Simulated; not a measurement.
# Confinement in Ge nanowires along [110]: gap against diameter

Set-up. Plane waves with PAW datasets (set soft 1), PBE, Fermi-Dirac smearing of 0.05 eV, no spin-orbit coupling. Wires are cut from the diamond or zincblende crystal (a = 5.76 Å) about an axis along [110], dangling bonds closed with hydrogen, then atoms and period are relaxed with 6.8 Å of vacuum. The cross-section is A = n Ω / c for n atoms of volume Ω = 23.89 Å³ in the period c as cut, and d = 2√(A/π). The electron mass is read from the curvature at the lowest conduction point of the path. Gaps are in eV and d in Å.

| n | d (Å) | electron mass (mₑ) | place of the minimum (Γ = 0, Z = 1) | 10/d | gap |
| --- | --- | --- | --- | --- | --- |
| 12 | 9.5 | 0.10 | 0.00 | 1.056 | 1.818 |
| 15 | 10.6 | 0.10 | 0.00 | 0.9449 | 1.593 |
| 16 | 10.9 | 0.11 | 0.00 | 0.9149 | 1.506 |
| 17 | 11.3 | 0.10 | 0.00 | 0.8875 | 1.416 |
| 24 | 13.4 | 0.10 | 0.00 | 0.747 | 1.21 |
| 36 | 16.4 | 0.10 | 0.00 | 0.6099 | 0.9955 |
| 42 | 17.7 | 0.10 | 0.00 | 0.5647 | 0.9037 |
| 58 | 20.8 | 0.09 | 0.00 | 0.4805 | 0.7659 |

One run is withheld: n = 23, with 10/d = 0.763. Fit a straight line gap = a + b × 10/d to the 8 rows shown and predict it.

**Fit.** The means are 0.7757 for 10/d and 1.276 for gap. The sum of products of deviations is 0.5309 and the sum of squares in 10/d is 0.2993, so b = 0.5309 / 0.2993 = 1.774 and a = 1.276 − (1.774) × 0.7757 = −0.1002. The residuals' standard deviation, with 6 degrees of freedom, is σ = 0.033.

**Prediction.** gap = −0.1002 + (1.774) × 0.763 = 1.253. The run gave 1.268, so the prediction less the run is −0.015. The standard error of a prediction there, σ√(1 + 1/8 + (0.763 − 0.7757)²/0.2993), is 0.035, and the miss is 0.42 times that, for a point between the fitted rows. With so few rows σ is itself uncertain.

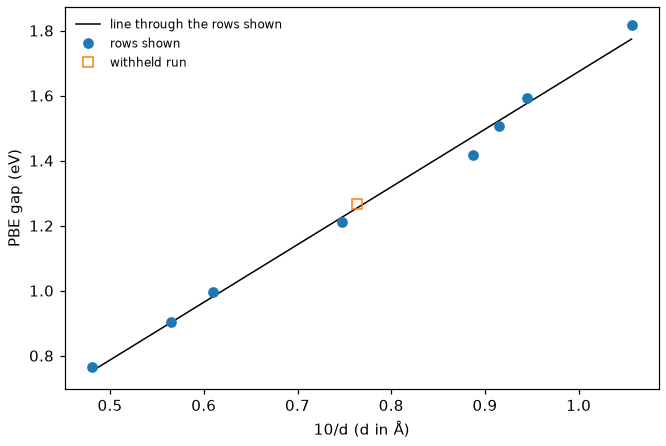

The fitted line, the rows shown and the withheld run.

The gap falls at every step as the wire thickens, from 1.82 eV at 9.5 Å to 0.77 eV at 20.8 Å. HSE06, on a thin mesh at the same atoms, adds 0.65 to 0.74 eV for the 6 thinnest wires run.

**Limits.** Kohn-Sham gaps, smaller than quasiparticle gaps; a line in 1/d is a convenient form over this range and not a law, since thin wires feel the shape of their surface. Series of this kind are told only where this holds: four wires or more with gaps above 0.35 eV (compound wires with polar facets were set aside first). 6 of 6 did. Runs on some systems are kept out of this data set, so the series may lack members.

Measured cost of this study's runs, whether or not they are used above (cutoff 420 eV), on shared hosts:

| run | level | formula | atoms | k-mesh | hardware | runs | wall time |
| --- | --- | --- | --- | --- | --- | --- | --- |
| cell relaxation | PBE | various | 24 to 39 | 1×1×20 | 4 threads of Arm Neoverse V2 | 4 | 3.7 to 9.9 min each |
| SCF, bands and DOS | PBE | various | 24 to 39 | 1×1×20 | 4 threads of Arm Neoverse V2 | 4 | 3.2 to 16 min each |
| SCF | HSE06 | various | 24 to 39 | 1×1×8 | 4 threads of Arm Neoverse V2 | 4 | 7.3 to 22 min each |
| cell relaxation | PBE | Ge4H3; Ge3H2 | 28 to 40 | 1×1×20 | 4 threads of Arm Neoverse V1 | 2 | 4.1 to 13 min each |
| SCF, bands and DOS | PBE | Ge4H3; Ge3H2 | 28 to 40 | 1×1×20 | 4 threads of Arm Neoverse V1 | 2 | 4.7 to 20 min each |
| SCF | HSE06 | Ge4H3; Ge3H2 | 28 to 40 | 1×1×8 | 4 threads of Arm Neoverse V1 | 2 | 11 to 60 min each |
| cell relaxation | PBE | Ge9H5; Ge21H10; Ge29H12 | 56 to 82 | 1×1×20 | 1 × NVIDIA GB200 (shared by up to 2 runs) with 16 threads of Arm Neoverse V2 | 3 | 15 to 81 s each |
| SCF, bands and DOS | PBE | Ge9H5; Ge21H10; Ge29H12 | 56 to 82 | 1×1×20 | 1 × NVIDIA GB200 (shared by up to 2 runs) with 16 threads of Arm Neoverse V2 | 3 | 20 to 80 s each |
